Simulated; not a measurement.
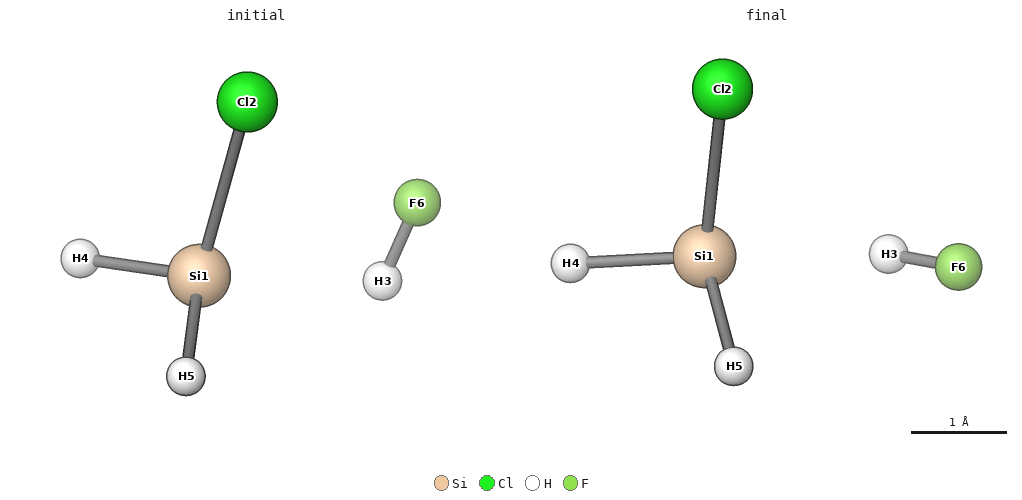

The structure of SiH3ClF (multiplicity 2) before (left) and after (right) a relaxation, at one scale.

Style: ball-and-stick. Shown at a tilt.

The run was meant to prepare an end point of a later path (reaction) calculation, from a guessed geometry; whether the relaxed structure still is that end point isn't judged here.

Method: UKS LDA/def2-SVP. (collinear spin; force threshold 0.03 eV/Å; at most 50 steps)

> Describe what moved and what it gained.

The energy falls by 5.29 kcal/mol in 17 accepted moves (21 points after the start). The largest force component goes from 0.9 to 0.026 eV/Å. The line search rejected the trial steps at points 3, 10, 14, 20 of the run, counted from 0. The forces were under the threshold at step 7 (counted from 0), but the run went on from there. The largest move after the best rigid fit is that of F6, 0.77 Å. By element the largest moves are F 0.77 Å, H 0.47 Å, Cl 0.40 Å, Si 0.23 Å. Some distances before and after: Si1–F6 2.567 → 2.742 Å, Si1–Cl2 2.104 → 2.055 Å, H3–F6 0.960 → 0.953 Å, Si1–H4 1.506 → 1.510 Å. The run took 34 s on 1 thread of AMD EPYC 7R43 64-Core Processor (Zen 3), on a shared host, peak memory 0.14 GiB.

Limits of the set-up: the start holds two separate molecules, 2.3 Å apart at their closest, whose relative position is a soft coordinate and is computed without a dispersion correction.
